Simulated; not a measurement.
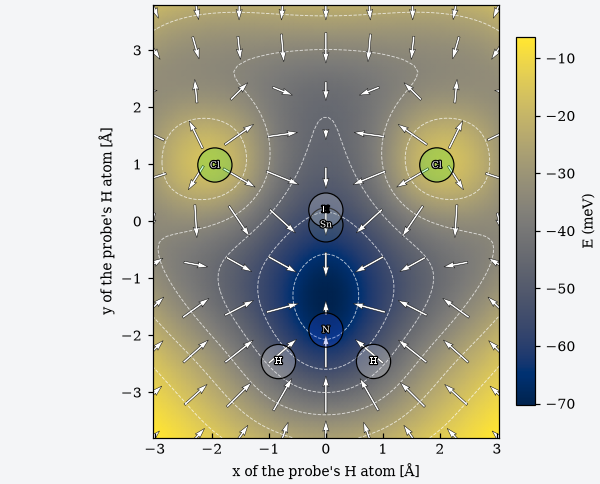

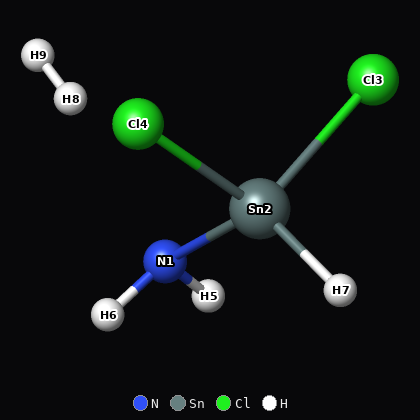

Energy landscape of Cl₂H₃NSn (SMILES [NH2][SnH]([Cl])[Cl]) with the probe H2. The probe is moved over a plane parallel to the molecule's main plane, 2.74 Å above it. The first coordinate is: x of the probe's H atom; the second: y of the probe's H atom. Nothing is relaxed (molecule and probe rigid, the probe upright with H nearest the plane). The scan uses a 9 × 11 grid. Points are written as (first, second). Energies are in meV, from molecule and probe far apart, each relaxed in its own basis (no counterpoise correction). Level of theory: RKS PBE-D4/def2-SVPD.

Drawn: a smooth colour map with a few white contour lines, arrows along the force (downhill), their lengths compressed, labelled circles for the molecule's atoms, projected on the plane. Between grid points the surface is interpolated. The second picture is the structure at the lowest point.

> Where are the wells?

The lowest grid point is at (0.00 Å, −1.52 Å), −70.1 meV from molecule and probe far apart, each relaxed in its own basis (no counterpoise correction). It is the only kind of minimum in the scanned range. The highest grid point, (−3.04 Å, −3.80 Å), lies 63.8 meV above the lowest. Fitted over the points near the minimum, the curvatures are about 0.02 and 0.038 eV/Å² along the soft and the stiff direction.

Grid values (meV):

| y of the probe's H atom ↓, x of the probe's H atom → | −3.04 | −2.28 | −1.52 | −0.76 | 0.00 | 0.76 | 1.52 | 2.28 | 3.04 |
| --- | --- | --- | --- | --- | --- | --- | --- | --- | --- |
| 3.80 | −18.2 | −21.7 | −22.6 | −21.9 | −21.5 | −22.0 | −22.7 | −21.7 | −18.2 |
| 3.04 | −28.5 | −32.0 | −33.2 | −34.1 | −34.6 | −34.1 | −33.2 | −32.0 | −28.5 |
| 2.28 | −32.7 | −32.0 | −34.3 | −40.3 | −43.3 | −40.3 | −34.3 | −32.0 | −32.7 |
| 1.52 | −29.7 | −20.6 | −25.0 | −39.7 | −45.6 | −39.6 | −24.9 | −20.6 | −29.7 |
| 0.76 | −29.0 | −18.6 | −24.0 | −41.4 | −48.8 | −41.4 | −24.0 | −18.6 | −29.0 |
| 0.00 | −33.6 | −32.6 | −38.2 | −50.5 | −57.1 | −50.5 | −38.2 | −32.6 | −33.7 |
| −0.76 | −33.5 | −40.5 | −48.9 | −59.9 | −67.1 | −59.9 | −48.9 | −40.5 | −33.5 |
| −1.52 | −26.7 | −36.9 | −48.4 | −61.5 | −70.1 | −61.5 | −48.3 | −36.8 | −26.7 |
| −2.28 | −17.7 | −27.3 | −39.3 | −53.4 | −61.6 | −53.4 | −39.2 | −27.3 | −17.6 |
| −3.04 | −10.9 | −18.5 | −28.5 | −39.2 | −44.1 | −39.1 | −28.5 | −18.4 | −10.9 |
| −3.80 | −6.3 | −11.1 | −17.7 | −23.9 | −26.5 | −23.9 | −17.7 | −11.1 | −6.3 |

The whole map (99 points run) took 11 min on 1 thread of Arm Neoverse V2, on a shared host.
